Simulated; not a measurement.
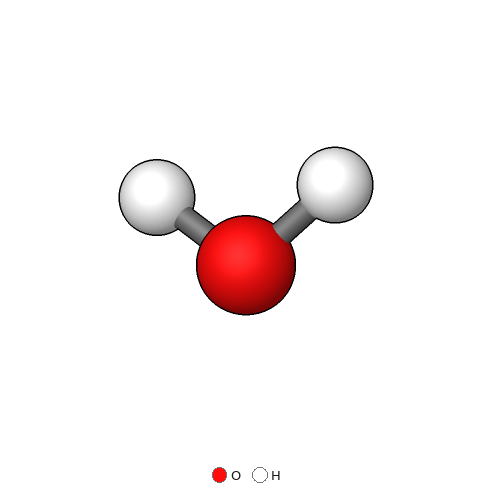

The computed structure is the end point of a PBE0-D4/def2-TZVP optimisation. Properties computed with RKS PBE0-D4/def2-TZVP.

What does the calculation give?

The species is H₂O.
- dipole moment: 2.07 D
- harmonic zero-point energy: 56.4 kJ/mol

The PBE0-D4/def2-TZVP vibrational analysis behind this (3 atoms in its input) needed 0.76 s of wall time on 4 threads of Arm Neoverse V2. The host was shared, so the time is rough. The program was a development build.
